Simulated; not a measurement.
**Single-point calculation, with input and output: In$_{2}$GaAs$_{3}$**

In$_{2}$GaAs$_{3}$ (P3m1, 6 atoms in the cell), computed with DFT, PBEsol, plane waves, PAW, no spin polarisation.

The structure was made by a generator, so it may or may not be a known phase. Some settings of this run were made unusual or wrong on purpose.

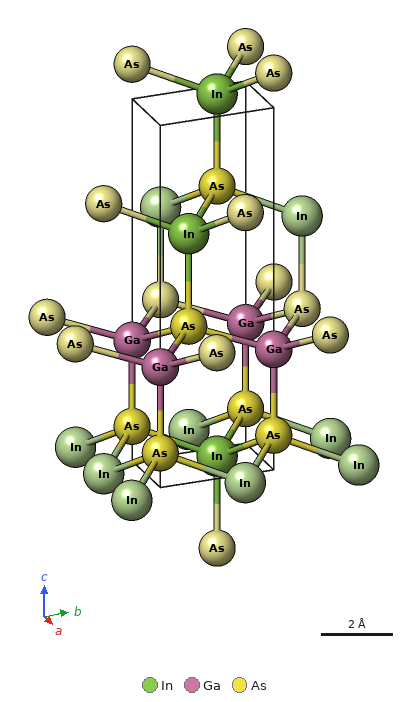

*The structure as given in the input (ball-and-stick view of the cell of the calculation, seen slightly off an axis; neighbours outside the cell are drawn fainter).*

Near neighbours in the crystal (not all of them lie inside the picture): In has 4 As at 2.64 to 2.68 Å; Ga has 4 As at 2.49 to 2.58 Å; As has 4 In at 2.64 to 2.67 Å; As has 3 Ga at 2.58 Å and 1 In at 2.68 Å; As has 1 Ga at 2.49 Å and 3 In at 2.64 Å.

The input:
```yaml
crystal:
  lattice:
    - [4.2728116051, 0.0, 0.0]
    - [-2.1364058025, 3.7003633956, 0.0]
    - [0.0, 0.0, 10.4922308]
  atoms:
    - { symbol: In, position: [0.3333333333, 0.6666666667, 0.005332] }
    - { symbol: In, position: [0.6666666667, 0.3333333333, 0.660285] }
    - { symbol: Ga, position: [0.0, 0.0, 0.332726] }
    - { symbol: As, position: [0.3333333333, 0.6666666667, 0.751167] }
    - { symbol: As, position: [0.6666666667, 0.3333333333, 0.404862] }
    - { symbol: As, position: [0.0, 0.0, 0.095627] }
basis:
  ecutwfc: 420
kpoints:
  mp_grid: { grid: [12, 12, 4] }
hamiltonian:
  xc: pbesol
scf:
  occupations: { method: gaussian, width: 5.0 }
  max_iter: 50
output:
  forces: true
  eigenvalues: true
  stress: true
```

Launch command:
```bash
dft run input.yaml --threads 4 --pin off --max-ram 8192MiB --backend cpu --events-out ev --progress --plain --runs-dir out
```

Output:
```
band count auto-derived: 106 (N_el = 84.0; filled up to band 42; 51 by the electrons, moments and atoms)
Engine: dft, aarch64-unknown-linux-gnu
Pseudopotentials: kind: paw
Pseudopotential: In, paw, valence charge 13, recommended cutoff 420 eV (normal), In.paw
Pseudopotential: Ga, paw, valence charge 13, recommended cutoff 420 eV (normal), Ga.paw
Pseudopotential: As, paw, valence charge 15, recommended cutoff 420 eV (normal), As.paw
Functional definition: PBEsol
  exchange = pbesol_x
  correlation = pbesol_c
Crystal: 6 atoms, lattice volume = 165.892 Å³
Basis set: ecut = 420 eV, 3245 PW (Γ), exchange–correlation on 60×60×144 points (8 copies of the dense FFT grid, shifted against one another)
Bands: 106, of which v1, the nominal top of the filled ones, is band 42 counted from 1 (41 counted from 0)
Symmetry: 6 space group operations
Space group: P3m1 (ITA 156), of the structure as read, at distance tolerance 5.5e-5 Å
k-points: 69 of 576 (time reversal used)
Non-local potential: In, projectors of the file, l = 0: 2, l = 1: 2, l = 2: 2, l = 3: 2
Non-local potential: Ga, projectors of the file, l = 0: 2, l = 1: 2, l = 2: 3, l = 3: 1
Non-local potential: As, projectors of the file, l = 0: 2, l = 1: 2, l = 2: 3, l = 3: 1
PAW form: soft (Blöchl's): semilocal exchange-correlation on the pseudo side does not see the compensation charge
PAW frozen core: In, regenerated for the run's functional, and the local potential with it (the file was generated under x = pbe(κ = 0.804, μ = 0.2195149727645171), c = pbe(β = 0.06672455060314922))
PAW frozen core: Ga, regenerated for the run's functional, and the local potential with it (the file was generated under x = pbe(κ = 0.804, μ = 0.2195149727645171), c = pbe(β = 0.06672455060314922))
PAW frozen core: As, regenerated for the run's functional, and the local potential with it (the file was generated under x = pbe(κ = 0.804, μ = 0.2195149727645171), c = pbe(β = 0.06672455060314922))
PAW one-centre angular grid: In, 590 points (default); XC on 64 Gauss nodes
PAW one-centre angular grid: Ga, 590 points (default); XC on 64 Gauss nodes
PAW one-centre angular grid: As, 590 points (default); XC on 64 Gauss nodes
Initial density: superposition of atomic densities (neutral atoms: chi_scale 0, normalization atom), corrected by the library's trained network
Initial wavefunctions: pseudopotential atomic-orbital guess
Functional: x = pbesol(κ = 0.804, μ = 0.12345679012345678), c = pbesol(β = 0.046)
SCF iter   1: F=—  HF=-29249.778133 eV  |F-HF|=—  |Δ(HF+E_count)|=         —  Δρ=1.79e-2  dr2=1.04e0  ethr=1.77e-3  ⟨swp⟩=9.5  Hψ=47702  notcnv=0
preconditioner: auto → LDOS  [metal: Δε(μ)=0.059 eV  Ē_g=25.377 eV  σ=5.000 eV  W_gap=0.01  n_scr=38 (ndim 8)  ℏωp=21.2 eV  f_vac=0.117  D(μ)=2.83/eV (n_scr^D=10)  β→1.0]
SCF iter   2: F=—  HF=-29249.508235 eV  |F-HF|=—  |Δ(HF+E_count)|=   2.70e-1  Δρ=3.67e-3  dr2=2.92e-2  ethr=1.24e-3  ⟨swp⟩=1.0  Hψ=8418  notcnv=0
SCF iter   3: F=—  HF=-29249.516856 eV  |F-HF|=—  |Δ(HF+E_count)|=   8.62e-3  Δρ=1.67e-3  dr2=7.43e-3  ethr=3.48e-5  ⟨swp⟩=2.0  Hψ=10229  notcnv=0
SCF iter   4: F=—  HF=-29249.513079 eV  |F-HF|=—  |Δ(HF+E_count)|=   3.78e-3  Δρ=6.66e-4  dr2=7.94e-4  ethr=8.84e-6  ⟨swp⟩=2.0  Hψ=10346  notcnv=0
SCF iter   5: F=—  HF=-29249.512701 eV  |F-HF|=—  |Δ(HF+E_count)|=   3.78e-4  Δρ=2.44e-4  dr2=9.67e-5  ethr=9.45e-7  ⟨swp⟩=2.3  Hψ=10166  notcnv=0
SCF iter   6: F=—  HF=-29249.512643 eV  |F-HF|=—  |Δ(HF+E_count)|=   5.80e-5  Δρ=4.80e-5  dr2=3.79e-6  ethr=1.15e-7  ⟨swp⟩=2.6  Hψ=9896  notcnv=0
SCF iter   7: F=—  HF=-29249.512645 eV  |F-HF|=—  |Δ(HF+E_count)|=   1.35e-6  Δρ=1.52e-5  dr2=4.23e-7  ethr=4.51e-9  ⟨swp⟩=2.9  Hψ=11417  notcnv=0
SCF iter   8: F=-29249.512645 eV  HF=-29249.512645 eV  |F-HF|=7.64e-9  |Δ(HF+E_count)|=   5.22e-9  Δρ=2.36e-6  dr2=1.11e-8  ethr=1.19e-10  ⟨swp⟩=10.2  Hψ=30731  notcnv=0
SCF 1 converged in 8 iterations: F = -29249.512645 eV  dr2 = 1.11e-8
  greatest PAW one-centre occupation: 0.999 electrons in one spin orbital (limit 2), on the As atom at site 4 (counted from 0), in its partial waves of l = 2
SCF converged after 8 iterations
Free energy (F): -29249.512645 eV
Harris-Foulkes:  -29249.512645 eV  (|F-HF|=7.64e-9)
Internal energy: -29214.621994 eV  (E = F + TS)
E sigma→0 (E₀):  -29232.067320 eV
Entropy (-TS):   -34.890650 eV (-5815.108 meV/atom)
Fermi energy:    7.149164 eV
--- Per-component energies (eV) ---
  E_band       = -1011.709534
  E_kinetic    = 922.365108
  E_local      = -10773.455878  (includes V_loc(G=0)·N_el)
  E_nonlocal   = -843.150003
  E_hartree    = 5246.108302
  E_xc         = -728.825546
  E_vxc        = -491.660738  (∫ρ·V_xc dr)
  E_paw        = -15493.105635  (= ΣΔE_a)
  E_vpaw       = -318.023109  (= ΣTr[D̂ρ^β])
  E_aug_tail   = -0.000041  (compensation charges beyond the density's cutoff)
  E_ewald      = -7548.792369
  E_core_change = 4.234069  (= ΣΔE_core)
  E_smearing   = -34.890650  (= −TS)
  E_closure    = 0.000000  (closes the sum)
  Σ components = -29249.512645   (vs F -29249.512645, Δ=0.00e0)
--- Forces (eV/Å), atoms counted from 1 ---
  atom   1  In    -0.00000000     0.00000000    -0.19607119
  atom   2  In    -0.00000000     0.00000000    -0.26347042
  atom   3  Ga    -0.00000000    -0.00000000     0.42656492
  atom   4  As     0.00000000    -0.00000000     0.19148899
  atom   5  As    -0.00000000     0.00000000    -0.43425808
  atom   6  As     0.00000000    -0.00000000     0.27571626
  max |Σ_I F_I| component: 2.95e-5 eV/Å
--- Stress (GPa, compression-positive) ---
       11.852664       0.000000       0.000000
       -0.000000      11.852664      -0.000000
        0.000000      -0.000000      12.276280
  P = ⅓ Tr σ = 11.9939 GPa (119.939 kbar)
--- Band table (eV; the first three rows and the last of 69) ---
  k-point 0: bands = ["-28.6577", "-28.6577", "-28.6574", "-28.6495", "-28.6495", "-28.6421", "-28.6421", "-28.6421", "-28.6344", "-28.6344", "-28.6141", "-28.6122", "-28.6122", "-28.6065", "-28.6065", "-7.5534", "-7.4872", "-7.4872", "-7.4426", "-7.4426", "-7.3512", "-7.2813", "-7.2541", "-7.2541", "-7.2364", "-7.2364", "-7.1350", "-7.1350", "-7.1229", "-7.1229", "-5.1136", "-4.2585", "-4.1075", "1.8577", "2.1057", "5.8026", "5.8026", "6.0238", "6.0238", "6.2286", "6.5857", "6.6654", "6.6654", "7.5372", "8.0629", "10.6575", "10.6638", "10.6638", "11.4021", "11.4021", "11.6732", "11.6732", "12.4471", "13.2482", "14.0667", "14.9167", "15.0198", "15.8793", "15.8793", "16.0459", "16.0459", "16.5574", "16.5574", "17.4177", "17.4633", "17.4633", "18.9029", "19.4855", "19.7672", "21.6978", "21.6999", "21.6999", "21.8548", "21.8548", "22.6490", "22.6490", "22.6987", "23.1523", "23.1523", "25.3674", "25.7471", "29.0827", "29.0827", "29.3431", "29.5143", "29.6292", "29.6292", "29.9871", "30.2332", "30.2921", "30.2921", "30.7662", "30.7662", "30.8457", "30.8863", "30.8863", "31.1250", "31.5324", "31.5324", "31.5676", "31.5676", "31.9123", "31.9750", "31.9750", "32.1775", "32.1775"]
  k-point 1: bands = ["-28.6577", "-28.6577", "-28.6574", "-28.6495", "-28.6495", "-28.6421", "-28.6421", "-28.6421", "-28.6344", "-28.6344", "-28.6141", "-28.6122", "-28.6122", "-28.6065", "-28.6065", "-7.5538", "-7.4872", "-7.4872", "-7.4426", "-7.4426", "-7.3480", "-7.2846", "-7.2544", "-7.2544", "-7.2361", "-7.2361", "-7.1350", "-7.1350", "-7.1229", "-7.1229", "-5.0490", "-4.5362", "-3.8691", "1.2773", "2.9656", "5.2909", "5.7435", "5.7435", "6.1506", "6.1506", "6.5852", "6.5852", "7.1407", "7.6891", "8.0983", "10.6198", "10.7741", "10.7741", "11.3645", "11.3645", "11.6135", "11.6135", "11.8346", "13.6192", "14.4238", "15.1667", "15.2890", "15.4653", "15.4653", "16.0209", "16.0209", "16.8812", "16.8812", "17.0299", "17.8386", "18.2579", "18.2579", "18.9622", "20.1232", "20.1232", "20.4266", "21.1273", "21.1273", "22.6072", "23.5067", "23.7056", "23.7056", "23.9370", "24.7401", "24.7401", "27.2930", "27.8186", "27.8186", "27.8584", "28.7502", "28.9359", "28.9359", "29.5320", "29.6469", "29.6469", "29.9568", "30.3202", "30.3203", "31.1354", "31.1354", "31.3281", "31.3281", "31.7835", "31.8175", "31.8175", "31.9446", "32.1848", "32.1848", "32.7070", "33.0122", "33.3435"]
  k-point 2: bands = ["-28.6577", "-28.6577", "-28.6574", "-28.6495", "-28.6495", "-28.6421", "-28.6421", "-28.6421", "-28.6344", "-28.6344", "-28.6141", "-28.6122", "-28.6122", "-28.6065", "-28.6065", "-7.5542", "-7.4872", "-7.4872", "-7.4426", "-7.4426", "-7.3444", "-7.2882", "-7.2547", "-7.2547", "-7.2359", "-7.2359", "-7.1350", "-7.1350", "-7.1229", "-7.1229", "-4.9156", "-4.7686", "-3.7438", "1.0206", "3.9583", "4.2513", "5.7059", "5.7059", "6.3323", "6.3323", "6.4286", "6.4286", "7.2556", "7.9386", "8.1279", "10.6715", "10.9301", "10.9301", "11.2835", "11.2835", "11.3200", "11.5492", "11.5492", "13.7614", "15.0726", "15.2715", "15.4881", "15.4881", "15.5496", "15.5496", "15.7270", "16.5918", "17.0842", "17.6509", "17.6509", "18.2383", "19.0808", "19.0808", "19.5018", "19.5018", "19.7122", "19.7122", "21.6692", "21.9794", "23.8974", "25.2883", "25.4830", "25.4830", "25.9815", "25.9815", "26.1632", "26.2839", "26.2839", "26.6803", "27.3659", "27.3659", "29.5520", "29.7225", "29.7225", "29.9236", "30.0477", "30.0828", "30.0828", "30.4575", "31.1750", "31.1750", "31.4205", "31.4205", "31.8224", "31.8224", "31.9770", "32.2389", "32.2390", "32.8991", "33.2933", "35.0883"]
  k-point 68: bands = ["-28.6576", "-28.6576", "-28.6572", "-28.6494", "-28.6494", "-28.6421", "-28.6420", "-28.6418", "-28.6343", "-28.6343", "-28.6138", "-28.6122", "-28.6120", "-28.6064", "-28.6064", "-7.5511", "-7.5448", "-7.4743", "-7.4457", "-7.4427", "-7.4282", "-7.3685", "-7.2273", "-7.2103", "-7.2081", "-7.2036", "-7.1430", "-7.1391", "-7.1269", "-7.1235", "-3.4418", "-3.3687", "-3.3024", "0.8789", "1.3009", "1.3424", "3.7318", "3.7537", "3.7613", "4.6446", "4.6608", "4.8248", "9.8768", "9.9829", "10.0603", "10.7692", "10.8626", "11.1072", "11.9942", "12.3678", "12.4711", "13.4053", "14.0876", "14.1011", "14.6318", "14.6607", "14.7625", "17.5071", "17.5677", "17.6902", "18.2266", "18.5637", "18.6162", "19.0030", "19.0156", "19.1656", "21.1783", "21.7977", "21.9365", "22.1271", "22.1515", "22.3819", "22.6174", "23.0428", "23.1954", "23.8270", "23.9831", "24.1729", "24.6064", "25.1120", "25.1480", "26.2941", "26.3566", "26.5789", "26.6851", "26.7896", "27.0754", "27.4157", "27.4355", "27.5513", "27.9403", "28.0434", "28.1012", "28.8387", "28.8532", "28.9140", "29.5358", "29.5554", "29.5750", "29.8494", "29.9172", "29.9296", "31.6642", "31.7561", "31.7969", "31.9492"]
```

Outcome:

```json
{"quantity": "outcome", "value": "converged"}
{"quantity": "space group (tolerance 0.01 Å)", "value": "P3m1 (156)"}
{"quantity": "electrons treated", "value": "84"}
{"quantity": "free energy", "value": "−29249.5126 eV"}
{"quantity": "Fermi energy", "value": "7.149 eV"}
{"quantity": "gap on the k-point mesh", "value": "none (metallic)"}
{"quantity": "pressure", "value": "11.99 GPa"}
{"quantity": "largest force (length of the vector)", "value": "0.434 eV/Å"}
{"quantity": "hardware", "value": "4 threads of Arm Neoverse V1, 112 GiB of memory available, shared host"}
{"quantity": "wall time", "value": "47 s (CPU time 3 min)"}
{"quantity": "peak memory", "value": "1.3 GiB"}
```

Diagnosis:

This input holds a deliberate fault: a smearing of electronvolts (`scf.occupations`). So wide a smearing fills empty bands and washes out gaps and moments. The program still converged, but the numbers can't be taken as results for the intended system.
